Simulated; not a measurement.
# Layer-resolved density of states of five layers of honeycomb SiGe

The density of states of five layers of honeycomb SiGe, projected onto the atoms of each layer (PBE-D3(BJ), 12 × 12 k-points in the plane). Symbols along the top name the layers, the dashed line is the Fermi level. The brightest or darkest 1 % of values share one colour.

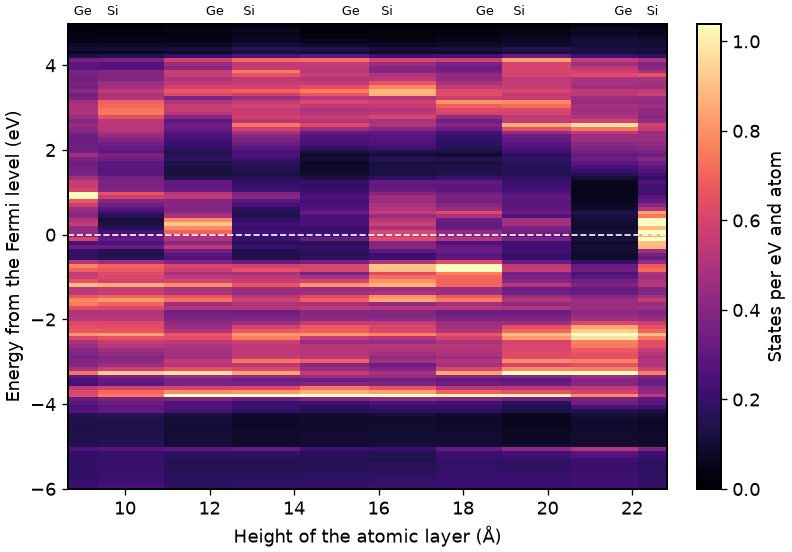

Within 1 eV of the Fermi level the Si layer at 22.5 Å has the most states, 0.67 per eV and atom, and the Ge layer at 21.8 Å the fewest, 0.13. The sheet is a model: the run doesn't tell whether it can be made.

Values given without a source come from calculations.

Run time: 64 s on 4 threads of Arm Neoverse V1, shared host (SCF, bands and DOS, PBE-D3(BJ), SiGe, 10 atoms, k-mesh 12×12×1, cutoff 420 eV).
